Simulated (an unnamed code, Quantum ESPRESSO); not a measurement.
# 2H-WTe2, 2 layers, AA' stacking against a metal electrode: the electrode's level over the Fermi level at a withheld member of a series

Method. Quantum ESPRESSO 7.5, PBE, GBRV ultrasoft. The slab is relaxed neutral under PBE-D3(BJ), then held. ESM with bc3: vacuum below and a metal electrode about 6 Å above the top atoms. Fermi-Dirac smearing of 0.004 Ry and a dense mesh. Charges are set per cell from the starting area. The series steps the charge of the slab (positive: electrons removed).

```tsv
charge of the slab	electrode's level over the Fermi level (eV)
1 ×10¹³ e/cm²	5.402
2 ×10¹³ e/cm²	6.380
3 ×10¹³ e/cm²	7.341
4.5 ×10¹³ e/cm²	8.779
7 ×10¹³ e/cm²	11.174
8 ×10¹³ e/cm²	12.133
```

One more run was made and is withheld. What is the electrode's level over the Fermi level at 6 ×10¹³ e/cm²?

**Worked estimate.** The rows at 4.5 ×10¹³ e/cm² and 7 ×10¹³ e/cm² give a slope of (11.174 − (8.779))/(7 − (4.5)) = 0.958, so a straight line gives 10.216 eV. A parabola through these and the row at 3 ×10¹³ e/cm² gives 10.216 eV.

**The withheld run.** 10.214 eV. The line misses by +0.002 and the parabola by +0.002 eV. Both misses are under 5 % of the step from the nearer row.

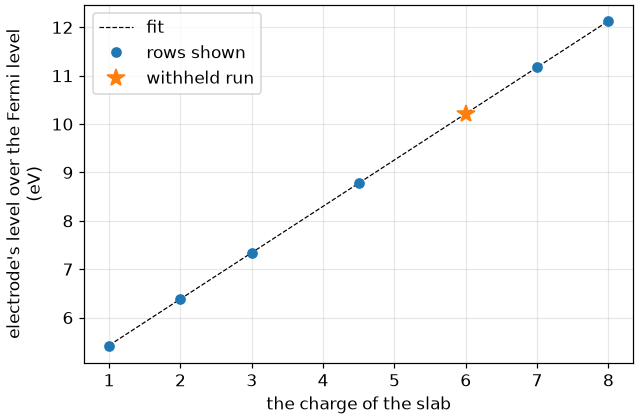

The rows shown, the fit and the withheld run.

Caveats: Vacuum fills the gap; ions don't answer the charge; added electrons can spill towards the electrode at the most negative charges. Charges count on the starting cell, which the relaxation changed by some per cent. Members without a usable value, or on the other side of zero field or charge, are not listed.

Measured cost of this study's runs, whether or not they are used above (Quantum ESPRESSO's pw.x, SCF, PBE, Te2W, 6 atoms, k-mesh 24×24×1, cutoff 40 Ry): 10 runs, 7.6 to 11 min each, on 4 MPI ranks of Arm Neoverse V1, shared host.

[Logs are printed without paths, hosts, clocks, repeated set-up lines and the standing remarks that a program may print on its own settings, such as how far it seeks lower states.]
